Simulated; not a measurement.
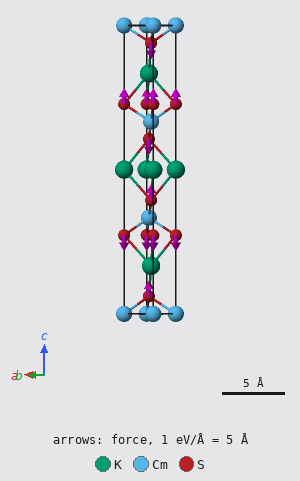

Starting geometry of solid KCmS2 (built on the NaFeO2 type) (coarse preliminary run) with the computed forces as purple arrows. The picture is a ball-and-stick view of the conventional cell (3 times the calculation's cell), seen from a free direction. Lengths and directions refer to the drawn axes.

Case: volume 30.734 Å^3/atom.

Computed with DFT PBEsol, scalar-relativistic, plane waves, PAW. Settings: plane-wave cutoff 420 eV; k-point mesh 6 × 6 × 6; occupations gaussian; smearing width 0.05 eV; collinear spin; cell relaxed at fixed volume; force threshold 0.04 eV/Å; at most 40 steps.

What follows when this structure is relaxed?

It isn't relaxed: the largest force vector, on S atoms, is 0.26 eV/Å. The atoms end up moving mostly along the starting forces (cosine between the two patterns 1.00). After 2 accepted moves (3 points after the start) the energy has fallen by 3.4 meV per atom. Largest force component: 0.26 eV/Å at the start, 0.00014 eV/Å at the end. Pressure: −4.26 GPa at the start and −4.93 GPa at the end. The SCF was repeated once at an unchanged geometry on a basis and grid sized afresh for the cell, which shifted the energy by less than 0.05 meV per atom at most. The largest moves relative to the cell, 0.046 Å, are those of S atoms. Cm and K stay in place. The drawn cell changes at constant volume: a = b 4.247 → 4.263 Å (+0.4 %), c 23.610 → 23.436 Å (−0.7 %). Among the contacts that change: K–S 3.503 → 3.464 Å, Cm–S 2.840 → 2.866 Å. The space group stays R-3m (No. 166). The run may lie on a higher electronic state than the lowest, so the end point isn't shown to be the ground-state structure.

A run of the PBEsol fixed-volume relaxation behind this (4 atoms in its input) took 15 s of wall time on 4 threads of Arm Neoverse V1. Launch command: `dft run input.yaml --threads 4 --pin off --max-ram 4096MiB --backend cpu --events-out ev --progress --plain --runs-dir out`. The host was shared, so the time is rough. The program was a development build.
